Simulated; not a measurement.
# Diamond(111) ending in OH: the two faces of one slab

A diamond(111) slab of 6 atomic planes whose upper face ends in OH on 50 % of the surface atoms and hydrogen on the rest, and whose lower face ends in hydrogen (a = 2.522 Å in the plane for the 1 × 1 cell; the run's own cell, to which the k-points belong, is 2 × 2). Each panel weighs the states by their share in the outer region on that side and the vacuum beyond, unfolded onto the zone of the 1 × 1 surface cell. Calculated with the PBE functional (a plane-wave cutoff of 420 eV and 6 × 6 × 1 k-points). Zero is the highest filled state on the path.

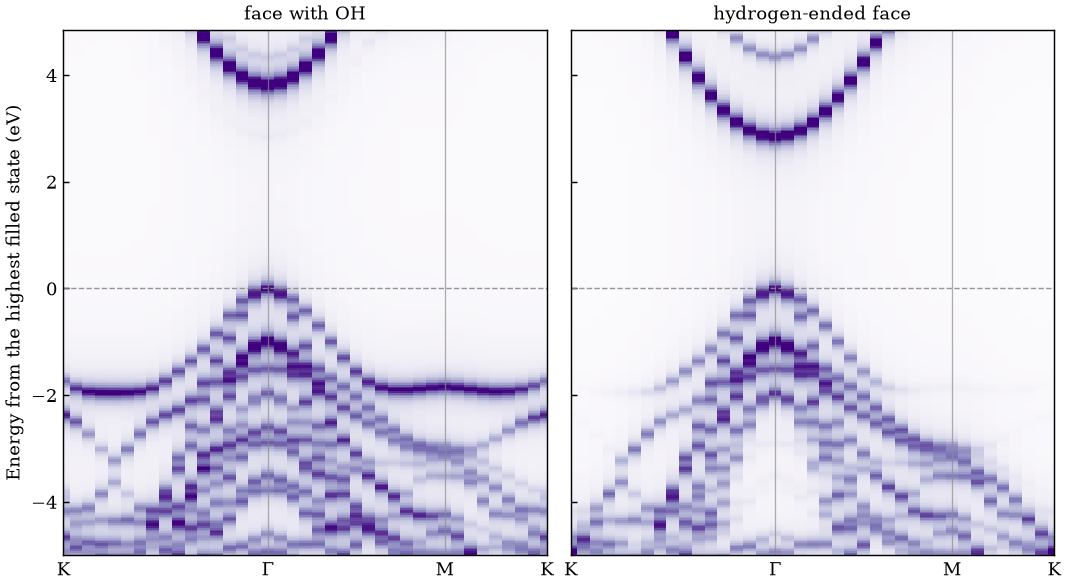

Some levels keep to one side. These, for example, have over 60 % of the weight in the outer layers of one face and under 10 % in those of the other:

| held by | point | energy (eV) | share there (%) | share at the other face (%) |
| --- | --- | --- | --- | --- |
| face with OH | Γ | 3.81 | 91 | 1 |
| face with OH | K | −1.74 | 90 | 0 |
| face with OH | Γ | −3.79 | 92 | 2 |
| hydrogen-ended face | Γ | 2.84 | 86 | 1 |
| hydrogen-ended face | K | −4.95 | 62 | 8 |

For comparison, half of the levels shown have more than 30 % of their weight in the outer layers with OH and more than 31 % in those of the other face. In so thin a slab bulk bands appear as separate lines too, which reach both faces. Empty levels, the lowest ones included, can lie mostly in the vacuum beyond the atoms, which counts to the nearer face. For this picture levels are drawn 160 meV wide (full width at half height); dark means much weight. Each panel has its own colour scale. Spin–orbit coupling is left out.

Measured cost: 57 s on 4 threads of Intel Xeon 6975P-C (Granite Rapids), shared host (SCF, states at listed k-points and DOS, PBE, H4C12O, 34 atoms, k-mesh 6×6×1, cutoff 420 eV).
